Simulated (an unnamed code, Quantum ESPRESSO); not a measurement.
**Computing U for Hf and V in Hf3VO8 in the doped fluorite structure**

Linear response gives U from how a shell's filling answers a small shift of its potential. The runs below do this for Hf3VO8 in the doped fluorite structure.

Calculated with Quantum ESPRESSO 7.5; functionals named at each step; plane waves, U on orthogonalised atomic orbitals unless named otherwise, collinear spin, no spin–orbit coupling.

### Step 1. Set-up

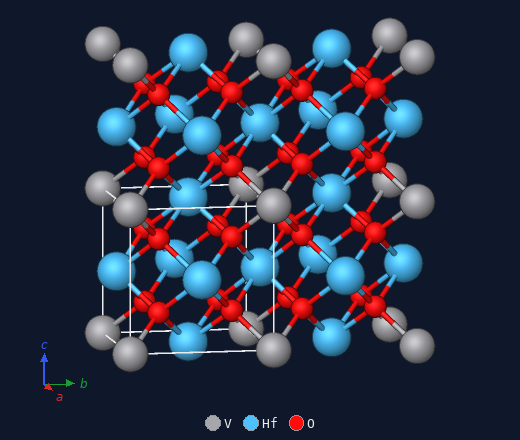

The starting structure, seen slightly off an axis (vanadium grey, hafnium blue, oxygen red). 1×2×2 cells are drawn. Some periodic images of atoms are drawn too.

As a file:

```cif
data_structure
_symmetry_space_group_name_H-M 'P 1'
_symmetry_Int_Tables_number 1
_cell_length_a 4.9702
_cell_length_b 4.9702
_cell_length_c 4.9702
_cell_angle_alpha 90.000
_cell_angle_beta 90.000
_cell_angle_gamma 90.000
_cell_volume 122.78
loop_
_atom_site_label
_atom_site_type_symbol
_atom_site_fract_x
_atom_site_fract_y
_atom_site_fract_z
_atom_site_occupancy
V1 V 0.00000 0.00000 0.00000 1
Hf2 Hf 0.00000 0.50000 0.50000 1
Hf3 Hf 0.50000 0.00000 0.50000 1
Hf4 Hf 0.50000 0.50000 0.00000 1
O5 O 0.24505 0.24505 0.24505 1
O6 O 0.75495 0.75495 0.24505 1
O7 O 0.75495 0.24505 0.75495 1
O8 O 0.24505 0.75495 0.75495 1
O9 O 0.24505 0.24505 0.75495 1
O10 O 0.75495 0.75495 0.75495 1
O11 O 0.24505 0.75495 0.24505 1
O12 O 0.75495 0.24505 0.24505 1
```

This cell was built for the study (doped fluorite prototype, lattice typed by the model), not taken from an experiment.

The cell was relaxed beforehand in the unnamed code under PBEsol, from parallel moments.

### Step 2. The magnetic state

The response depends on the magnetic state, so a state is chosen first, with a typed U.

One start converged, under PBEsol with U = 2.7 eV on Hf d and U = 2.88 eV on V d, ortho-atomic projectors, Quantum ESPRESSO with GBRV potentials.

File pw.in:

```
&control
  calculation = 'scf'
  prefix = 'pw'
  outdir = './tmp/'
  pseudo_dir = './pseudo/'
  verbosity = 'low'
/
&system
  ibrav = 0
  nat = 12
  ntyp = 3
  ecutwfc = 45
  ecutrho = 360
  nbnd = 61
  occupations = 'smearing'
  smearing = 'fd'
  degauss = 0.00367493
  nspin = 2
  starting_magnetization(2) = 0.1538
/
&electrons
  conv_thr = 3.0e-08
  electron_maxstep = 120
  mixing_beta = 0.3
  mixing_mode = 'plain'
/
ATOMIC_SPECIES
  Hf 178.4900 Hf.upf
  V 50.9415 V.upf
  O 15.9990 O.upf
CELL_PARAMETERS angstrom
  4.97016572 0.00000000 0.00000000
  0.00000000 4.97016572 0.00000000
  0.00000000 0.00000000 4.97016572
ATOMIC_POSITIONS crystal
  Hf 0.00000000 0.50000000 0.50000000
  Hf 0.50000000 0.00000000 0.50000000
  Hf 0.50000000 0.50000000 0.00000000
  V 0.00000000 0.00000000 0.00000000
  O 0.24504685 0.24504685 0.24504685
  O 0.75495315 0.75495315 0.24504685
  O 0.75495315 0.24504685 0.75495315
  O 0.24504685 0.75495315 0.75495315
  O 0.24504685 0.24504685 0.75495315
  O 0.75495315 0.75495315 0.75495315
  O 0.24504685 0.75495315 0.24504685
  O 0.75495315 0.24504685 0.24504685
K_POINTS automatic
  4 4 4 0 0 0
HUBBARD {ortho-atomic}
U Hf-5d 2.7
U V-3d 2.88
```

The run is started by

```bash
OMP_NUM_THREADS=1 mpirun -n 16 pw.x -nk 16 -in pw.in > pw.out
```

Log:

```text
Program PWSCF v.7.5 starts
[...]
unit-cell volume          =     828.5319 (a.u.)^3
     number of atoms/cell      =           12
[...]
number of electrons       =        97.00
     number of Kohn-Sham states=           61
     kinetic-energy cutoff     =      45.0000  Ry
     charge density cutoff     =     360.0000  Ry
     scf convergence threshold =      3.0E-08
[...]
Exchange-correlation= SLA  PW   PSX  PSC
[...]
Hubbard projectors: ortho-atomic
     Hubbard parameters of DFT+U (Dudarev formulation) in eV:
[...]
atomic species   magnetization
[...]
48 Sym. Ops., with inversion, found
[...]
number of k points=    10  Fermi-Dirac smearing, width (Ry)=  0.0037
[...]
Number of occupied Hubbard levels =    9.0000
     Atomic wfc used for Hubbard projectors are orthogonalized
[...]
iteration #  1     ecut=    45.00 Ry     beta= 0.30
[...]
Number of occupied Hubbard levels =    4.9537
[...]
total energy              =    -878.12220737 Ry
     estimated scf accuracy    <       9.83128082 Ry
     total magnetization       =     0.10 Bohr mag/cell
     absolute magnetization    =     0.25 Bohr mag/cell
     iteration #  2     ecut=    45.00 Ry     beta= 0.30
[...]
total energy              =    -879.16726783 Ry
     estimated scf accuracy    <       1.65309917 Ry
[...]
------ SPIN DOWN ----------
[...]
k = 0.0000 0.0000-0.5000 (  4220 PWs)   bands (ev):
[...]
k = 0.0000 0.2500 0.2500 (  4214 PWs)   bands (ev):
[...]
k = 0.0000 0.2500-0.5000 (  4216 PWs)   bands (ev):
[...]
k = 0.0000-0.5000-0.5000 (  4260 PWs)   bands (ev):
[...]
k = 0.2500 0.2500 0.2500 (  4212 PWs)   bands (ev):
[...]
k = 0.2500 0.2500-0.5000 (  4238 PWs)   bands (ev):
[...]
k = 0.2500-0.5000-0.5000 (  4216 PWs)   bands (ev):
[...]
18.5075  18.5075  18.5914  20.1306  20.7719
          k =-0.5000-0.5000-0.5000 (  4224 PWs)   bands (ev):
[...]
10.4584  10.4584  10.4584  10.5985  10.5985  10.5985  10.8351  10.8351
    15.8112  15.8112  16.0130  16.0130  16.0130  18.1444  18.1444  18.1444
    18.5250  18.5250  18.5250  20.4740  20.7370
     the Fermi energy is    12.6864 ev
!    total energy              =    -879.36689152 Ry
     estimated scf accuracy    <       0.00000002 Ry
     smearing contrib. (-TS)   =      -0.00263016 Ry
     internal energy E=F+TS    =    -879.36426136 Ry
     The total energy is F=E-TS. E is the sum of the following terms:
     one-electron contribution =    -137.96352066 Ry
     hartree contribution      =     128.55066657 Ry
     xc contribution           =    -303.65411183 Ry
     ewald contribution        =    -566.90879735 Ry
     Hubbard energy            =       0.61150192 Ry
     total magnetization       =     1.06 Bohr mag/cell
     absolute magnetization    =     1.90 Bohr mag/cell
     convergence has been achieved in  17 iterations
=------------------------------------------------------------------------------=
   JOB DONE.
=------------------------------------------------------------------------------=
```

Wall time 68 s (16 MPI ranks of Arm Neoverse N1, shared host); peak memory 2.7 GiB; 17 min of CPU time.

Spin moment in the sphere by atom:

```tsv
atom	spin moment in the sphere (μB)
V1	1.17
Hf2	0.00
Hf3	0.00
Hf4	0.00
O5	-0.05
O6	-0.05
O7	-0.05
O8	-0.05
O9	-0.05
O10	-0.05
O11	-0.05
O12	-0.05
```

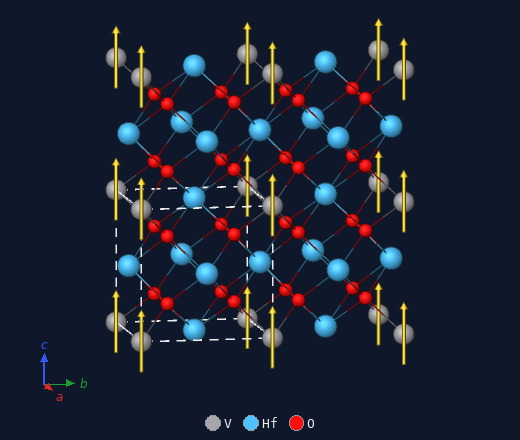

Spin moment in the sphere as arrows, the longest 1.17 μB. Up and down stand for the sign. Arrows give size and sign along the axis of quantisation, drawn up and down the page. 1×2×2 cells are drawn. Some periodic images of atoms are drawn too.

### Step 3. Reference state for the response (PBEsol, q = 0 alone, QE, GBRV)

The response needs a tightly converged ground state with the Hubbard machinery on and a vanishing or chosen U.

The potential files are GBRV's for PBEsol; pw.x takes the functional from them.

Changes to pw.in since step 2:

```diff
@@ -14,2 +14,3 @@
   nbnd = 61
+  force_symmorphic = .true.
   occupations = 'smearing'
@@ -18,6 +19,6 @@
   nspin = 2
-  starting_magnetization(2) = 0.1538
+  starting_magnetization(2) = 0.1000
 /
 &electrons
-  conv_thr = 3.0e-08
+  conv_thr = 3.0e-11
   electron_maxstep = 120
@@ -50,3 +51,3 @@
 HUBBARD {ortho-atomic}
-U Hf-5d 2.7
-U V-3d 2.88
+U Hf-5d 1e-08
+U V-3d 1e-08
```

Log:

```text
[banner, memory and clock lines left out]
Program PWSCF v.7.5 starts
[...]
unit-cell volume          =     828.5319 (a.u.)^3
     number of atoms/cell      =           12
[...]
number of electrons       =        97.00
     number of Kohn-Sham states=           61
     kinetic-energy cutoff     =      45.0000  Ry
     charge density cutoff     =     360.0000  Ry
     scf convergence threshold =      3.0E-11
[...]
Exchange-correlation= SLA  PW   PSX  PSC
[...]
Hubbard projectors: ortho-atomic
     Hubbard parameters of DFT+U (Dudarev formulation) in eV:
[...]
atomic species   magnetization
[...]
48 Sym. Ops., with inversion, found
[...]
number of k points=    10  Fermi-Dirac smearing, width (Ry)=  0.0037
[...]
Number of occupied Hubbard levels =    9.0000
     Atomic wfc used for Hubbard projectors are orthogonalized
[...]
iteration #  1     ecut=    45.00 Ry     beta= 0.30
[...]
Number of occupied Hubbard levels =    5.3516
[...]
total energy              =    -878.69166915 Ry
     estimated scf accuracy    <       9.52426498 Ry
     total magnetization       =     0.03 Bohr mag/cell
     absolute magnetization    =     0.10 Bohr mag/cell
     iteration #  2     ecut=    45.00 Ry     beta= 0.30
[...]
total energy              =    -879.12845885 Ry
     estimated scf accuracy    <       4.41067369 Ry
[...]
k = 0.2500-0.5000-0.5000 (  4216 PWs)   bands (ev):
[...]
k =-0.5000-0.5000-0.5000 (  4224 PWs)   bands (ev):
[...]
------ SPIN DOWN ----------
[...]
k = 0.0000 0.0000-0.5000 (  4220 PWs)   bands (ev):
[...]
k = 0.0000 0.2500 0.2500 (  4214 PWs)   bands (ev):
[...]
k = 0.0000 0.2500-0.5000 (  4216 PWs)   bands (ev):
[...]
k = 0.0000-0.5000-0.5000 (  4260 PWs)   bands (ev):
[...]
k = 0.2500 0.2500 0.2500 (  4212 PWs)   bands (ev):
[...]
k = 0.2500 0.2500-0.5000 (  4238 PWs)   bands (ev):
[...]
k = 0.2500-0.5000-0.5000 (  4216 PWs)   bands (ev):
[...]
17.7260  17.7260  17.8421  19.7975  20.3891
          k =-0.5000-0.5000-0.5000 (  4224 PWs)   bands (ev):
[...]
10.3265  10.3265  10.3265  10.4759  10.4759  10.4759  10.7230  10.7230
    14.3736  14.3736  15.1454  15.1454  15.1454  17.3005  17.3005  17.3005
    17.7638  17.7638  17.7638  20.0447  20.6983
     the Fermi energy is    13.1180 ev
!    total energy              =    -880.00296169 Ry
     estimated scf accuracy    <          7.3E-12 Ry
     smearing contrib. (-TS)   =      -0.00250402 Ry
     internal energy E=F+TS    =    -880.00045767 Ry
     The total energy is F=E-TS. E is the sum of the following terms:
     one-electron contribution =    -137.89065319 Ry
     hartree contribution      =     128.37033656 Ry
     xc contribution           =    -303.57134369 Ry
     ewald contribution        =    -566.90879735 Ry
     Hubbard energy            =       0.00000000 Ry
     total magnetization       =     1.00 Bohr mag/cell
     absolute magnetization    =     1.34 Bohr mag/cell
     convergence has been achieved in  18 iterations
```

Elapsed: 75 s, on 16 MPI ranks; peak memory 2.7 GiB; 19 min of CPU time.

Read from the output:

| Quantity | Value |
| --- | --- |
| magnetization | 1 μB |
| final state | ferromagnetic |
| largest moment | 0.933 μB |

The largest moment is 0.93 μB here against 1.17 μB in the state chosen above, so the response is measured on a state that differs from it.

### Step 4. PBEsol, q = 0 alone, QE, GBRV

The cheapest recipe shifts the site in the one cell. hp.x does this by perturbation theory on a saved ground state with a vanishing U.

File hp.in:

```
&inputhp
  prefix = 'pw'
  outdir = './tmp/'
  nq1 = 1, nq2 = 1, nq3 = 1
  conv_thr_chi = 1.0e-06
  iverbosity = 2
/
```

The run is started by

```bash
OMP_NUM_THREADS=1 mpirun -n 16 hp.x -nk 16 -in hp.in > hp.out
```

Log:

```text
[banner, memory and clock lines left out]
Program HP v.7.5 starts
[...]
Calculation of Hubbard parameters using the HP code based on DFPT
[...]
Exchange-correlation= PBESOL
[...]
unit-cell volume          =      828.5319 (a.u.)^3
     number of atoms/cell      =            12
[...]
Input Hubbard parameters (in eV):
[...]
The grid of q-points ( 1, 1, 1)  (  1 q-points ) :
[...]
Calculation for q #   1 = (   0.0000000   0.0000000   0.0000000 )
[...]
unit-cell volume          =     828.5319 (a.u.)^3
     number of atoms/cell      =           12
[...]
number of electrons       =        97.00
     number of Kohn-Sham states=           61
     kinetic-energy cutoff     =      45.0000  Ry
     charge density cutoff     =     360.0000  Ry
     Exchange-correlation= PBESOL
[...]
Hubbard projectors: ortho-atomic
     Hubbard parameters of DFT+U (Dudarev formulation) in eV:
[...]
atomic species   magnetization
[...]
16 Sym. Ops., with inversion, found
[...]
number of k points=    18  Fermi-Dirac smearing, width (Ry)=  0.0037
[...]
Number of occupied Hubbard levels =    8.9607
     Atomic wfc used for Hubbard projectors are orthogonalized
[...]
G cutoff =  804.4188  (  95577 G-vectors)     FFT grid: ( 60, 60, 60)
     G cutoff =  402.2094  (  33833 G-vectors)  smooth grid: ( 45, 45, 45)
[...]
Atomic wfc used for the projector on the Hubbard manifold are orthogonalized
[...]
atom #  4   q point #   1   iter #   1
[...]
chi:   1   0.0080805126
      chi:   2   0.0080805126
      chi:   3   0.0080805126
      chi:   4  -0.5360330604
[...]
atom #  4   q point #   1   iter #   2
[...]
chi:   1  -0.0062961134   residue:    0.0143766260
      chi:   2  -0.0062961134   residue:    0.0143766260
      chi:   3  -0.0062961134   residue:    0.0143766260
      chi:   4   0.3708175289   residue:    0.9068505892
[...]
atom #  4   q point #   1   iter #   3
[...]
chi:   1   0.0013790238   residue:    0.0076751371
      chi:   2   0.0013790238   residue:    0.0076751371
[...]
atom #  4   q point #   1   iter #   4
[...]
atom #  4   q point #   1   iter #   5
[...]
atom #  4   q point #   1   iter #   6
[...]
atom #  4   q point #   1   iter #  11
[...]
atom #  4   q point #   1   iter #  12
[...]
atom #  4   q point #   1   iter #  13
[...]
chi:   2   0.0010011673   residue:    0.0000000022
      chi:   3   0.0010011673   residue:    0.0000000022
      chi:   4  -0.1350919356   residue:    0.0000003257
[...]
CONVERGENCE HAS BEEN REACHED
[...]
q #   1 =  0.000000000   0.000000000   0.000000000
     Post-processing calculation of Hubbard parameters ...
[...]
```

Wall time 14 min (16 MPI ranks); peak memory 4.2 GiB.

The response of each shell:

```tsv
site	electrons	χ₀ (1/eV)	χ (1/eV)	U (eV)
Hf (site 1 of hp.x)	1.923	-0.2516	-0.1453	2.91
Hf (site 2 of hp.x)	1.923	-0.2516	-0.1453	2.91
Hf (site 3 of hp.x)	1.923	-0.2516	-0.1453	2.91
V (site 4 of hp.x)	3.192	-0.5360	-0.1351	5.54
```

For Hf the on-site elements alone give 1/χ₀ − 1/χ = 2.91 eV, and the program reports 2.91 eV from the full matrices.

U on Hf is 2.91 eV. All images of the site are shifted together here, so the value is not converged.

The response is measured on a state that is ferromagnetic, 0.9 μB.

### Step 5. SCF at the computed U (PBEsol+U (2.91/5.54 eV, computed), QE, GBRV)

A last run at the computed value shows what it does to the state.

Changes to pw.in since step 3:

```diff
@@ -14,3 +14,2 @@
   nbnd = 61
-  force_symmorphic = .true.
   occupations = 'smearing'
@@ -22,3 +21,3 @@
 &electrons
-  conv_thr = 3.0e-11
+  conv_thr = 3.0e-08
   electron_maxstep = 120
@@ -51,3 +50,3 @@
 HUBBARD {ortho-atomic}
-U Hf-5d 1e-08
-U V-3d 1e-08
+U Hf-5d 2.91
+U V-3d 5.54
```

The run is started by

```bash
OMP_NUM_THREADS=1 mpirun -n 16 pw.x -nk 16 -in pw.in > pw.out
```

Log:

```text
[banner, memory and clock lines left out]
Program PWSCF v.7.5 starts
[...]
unit-cell volume          =     828.5319 (a.u.)^3
     number of atoms/cell      =           12
[...]
number of electrons       =        97.00
     number of Kohn-Sham states=           61
     kinetic-energy cutoff     =      45.0000  Ry
     charge density cutoff     =     360.0000  Ry
[...]
The total energy is F=E-TS. E is the sum of the following terms:
     one-electron contribution =    -138.21900562 Ry
     hartree contribution      =     129.04593570 Ry
     xc contribution           =    -303.78420082 Ry
     ewald contribution        =    -566.90879735 Ry
     Hubbard energy            =       0.66261572 Ry
     total magnetization       =     1.98 Bohr mag/cell
     absolute magnetization    =     2.27 Bohr mag/cell
     convergence has been achieved in  22 iterations
[key lines of the parts left out:]
!    total energy              =    -879.20462240 Ry
the Fermi energy is    12.2135 ev
```

The job ended after 81 s (16 MPI ranks; peak memory 2.7 GiB; 20 min of CPU time).

This step gave:

| Item | Value |
| --- | --- |
| magnetization | 1.98 μB |
| final state | ferromagnetic |
| largest moment | 1.66 μB |

### Step 6. Reference state for the response (PBEsol, q-mesh 2×2×2, with V, QE, GBRV)

The response needs a tightly converged ground state with the Hubbard machinery on and a vanishing or chosen U.

Changes to pw.in since step 5:

```diff
@@ -14,2 +14,3 @@
   nbnd = 61
+  force_symmorphic = .true.
   occupations = 'smearing'
@@ -21,3 +22,3 @@
 &electrons
-  conv_thr = 3.0e-08
+  conv_thr = 3.0e-11
   electron_maxstep = 120
@@ -50,3 +51,13 @@
 HUBBARD {ortho-atomic}
-U Hf-5d 2.91
-U V-3d 5.54
+V Hf-5d Hf-5d 1 1 1e-08
+V Hf-5d Hf-5d 2 2 1e-08
+V Hf-5d Hf-5d 3 3 1e-08
+V V-3d V-3d 4 4 1e-08
+V O-2p O-2p 5 5 1e-08
+V O-2p O-2p 6 6 1e-08
+V O-2p O-2p 7 7 1e-08
+V O-2p O-2p 8 8 1e-08
+V O-2p O-2p 9 9 1e-08
+V O-2p O-2p 10 10 1e-08
+V O-2p O-2p 11 11 1e-08
+V O-2p O-2p 12 12 1e-08
```

Log:

```text
[banner, memory and clock lines left out]
Program PWSCF v.7.5 starts
[...]
unit-cell volume          =     828.5319 (a.u.)^3
     number of atoms/cell      =           12
[...]
number of electrons       =        97.00
     number of Kohn-Sham states=           61
     kinetic-energy cutoff     =      45.0000  Ry
     charge density cutoff     =     360.0000  Ry
     scf convergence threshold =      3.0E-11
[...]
estimated scf accuracy    <          7.3E-12 Ry
[...]
one-electron contribution =    -137.89065319 Ry
     hartree contribution      =     128.37033656 Ry
     xc contribution           =    -303.57134369 Ry
     ewald contribution        =    -566.90879735 Ry
     Hubbard energy            =       0.00000001 Ry
     total magnetization       =     1.00 Bohr mag/cell
     absolute magnetization    =     1.34 Bohr mag/cell
     convergence has been achieved in  18 iterations
[...]
[key lines of the parts left out:]
!    total energy              =    -880.00296168 Ry
```

Run time: 77 s. Hardware: 16 MPI ranks; peak memory 2.7 GiB; 19 min of CPU time.

This step gave:

- magnetization: 1 μB
- final state: ferromagnetic
- largest moment: 0.933 μB

The largest moment is 0.93 μB here against 1.17 μB in the state chosen above, so the response is measured on a state that differs from it.

(Continued in part 2 of 2.)

[Logs and program files are shortened in this print: banners, set-up blocks, solver, clock and traceback lines can be left out without a mark of their own.]

[Logs are printed without paths, hosts, clocks, repeated set-up lines and the standing remarks that a program may print on its own settings, such as how far it seeks lower states.]

[Hosts, paths, dates, database ids (printed as entryN), source tags and the programs' standing remarks are cut or masked in the printed files.]

[Where a cell is said to come from a database of computed structures, the database is the Materials Project.]
